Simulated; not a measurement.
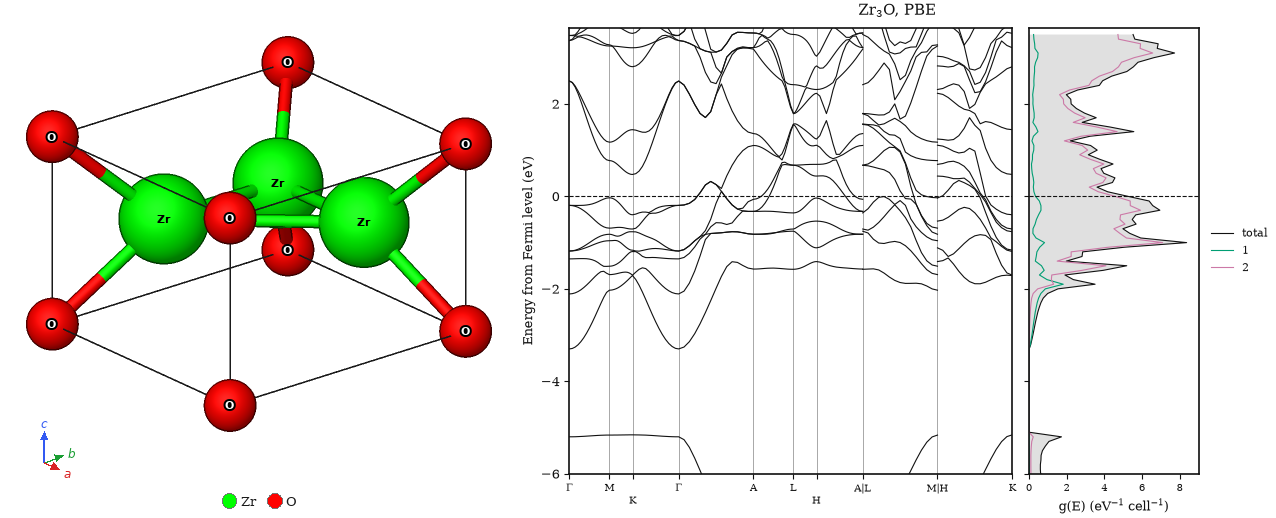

Band structure and density of states, beside the structure. Energies are counted from the Fermi level. The partial curves are projected on Löwdin-orthogonalised atomic shells.

The material is Zr₃O, space group P-6m2 (No. 187), 4 atoms in the cell; a = 6.14 Å, b = 6.14 Å, c = 2.84 Å, α = 90.00°, β = 90.00°, γ = 120.00°.

DFT PBE, scalar-relativistic, plane waves, PAW, no spin polarisation, 12×12×16 k mesh, Gaussian smearing of 0.1 eV.

### Assign each number in the legend. The candidates: Zr 4d, Zr 5s.

1 is Zr 5s; 2 is Zr 4d.

### Does this material conduct, going by its bands?

A metal: 4 bands cross the Fermi level along this path.

The structure is an invented one, so it need not be a known or stable phase. The run has no spin polarisation, and a density of states this high at the Fermi level may favour a magnetic state.

Timing: the PBE single point behind this (4 atoms in its input) took 2.4 min (wall time) on one thread of Arm Neoverse V2, with a peak memory of 0.78 GiB. The host was shared, and the program was a development build.
